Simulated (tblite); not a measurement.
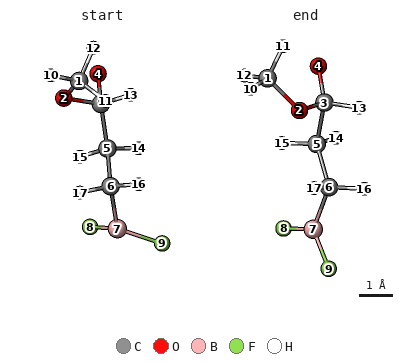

The structure of C4H8BF2O2 (multiplicity 2) before (left) and after (right) a relaxation, at one scale.

A ball-and-stick model, seen from a free direction.

Theory: GFN2-xTB geometry optimisation, gas phase in tblite 0.8.0. 

### Describe what moved and what it gained.

H12 moves most after the best rigid fit: 2.00 Å. Largest moves by element: H 2.00 Å, F 1.42 Å, O 1.29 Å, C 0.70 Å, B 0.30 Å. Near-neighbour distances that change, for instance: B7–F8 1.462 → 1.314 Å, B7–F9 1.460 → 1.316 Å, C3–O4 1.394 → 1.272 Å, C3–C5 1.487 → 1.603 Å. Bond angles that change, for instance: C6–B7–F8 111.9° → 123.8°, O2–C3–O4 106.3° → 117.6°, O2–C3–C5 116.6° → 106.4°. Among other motions, groups turn about O2–C3 by about 120°. The energy falls by 50.8 kcal/mol in 146 geometry steps.

Time and hardware: the GFN2-xTB geometry optimisation behind this (17 atoms in its input) took 0.8 s (wall time) on one thread of Arm Neoverse V2, with a peak memory of 0.18 GiB. The host was shared with other jobs, which can slow a run.
